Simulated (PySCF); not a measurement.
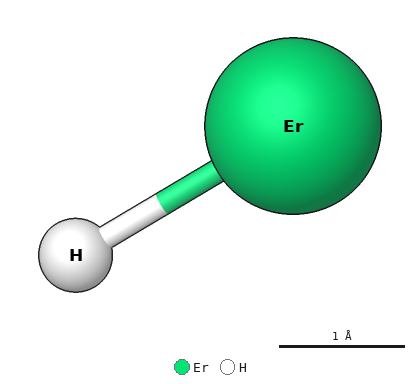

A diatomic species, drawn at its BLYP/x2c-SVPall (UKS) bond length. The species is neutral and a spin doublet. Singly occupied orbitals: π↑ σ↓ φ↑. Program: PySCF 2.14.0; spin-free X2C-1e, Gaussian nucleus.

Give the equilibrium distance, the harmonic wavenumber and the dissociation energy to ground-configuration atoms with BLYP/x2c-SVPall (UKS); CAM-B3LYP/x2c-SVPall (UKS).

The species is ErH.

| level | r_e (Å) | ω_e (cm⁻¹) | D_e (eV) |
| --- | --- | --- | --- |
| BLYP/x2c-SVPall (UKS) | 2.065 | 1184 | 1.57 |
| CAM-B3LYP/x2c-SVPall (UKS) | 2.080 | 1234 | 1.56 |

The determinant isn't a pure spin state (⟨S²⟩ up to 1.76).
